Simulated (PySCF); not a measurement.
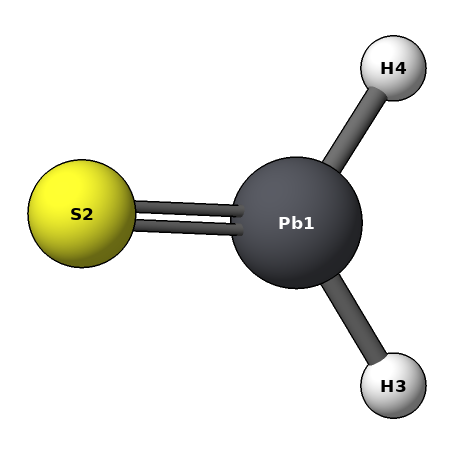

The questions are on atomic polar tensor charges. The geometry was computed by an optimisation with PBE0/def2-TZVP with core potentials. Properties computed with RKS-based PBE0, Pb def2-TZVP with ECP60, S def2-TZVP, H def2-TZVP; scalar-relativistic core potentials; density fitting (PySCF 2.14.0).

List the atomic polar tensor charges.

| atom | value (e) |
| --- | --- |
| Pb1 | 1.05 |
| S2 | −0.54 |
| H3 | −0.26 |
| H4 | −0.26 |

Time and hardware: the PySCF run behind this (4 atoms in its input) took 46 s of wall time on 2 threads of Arm Neoverse V2. The host was shared with other jobs.
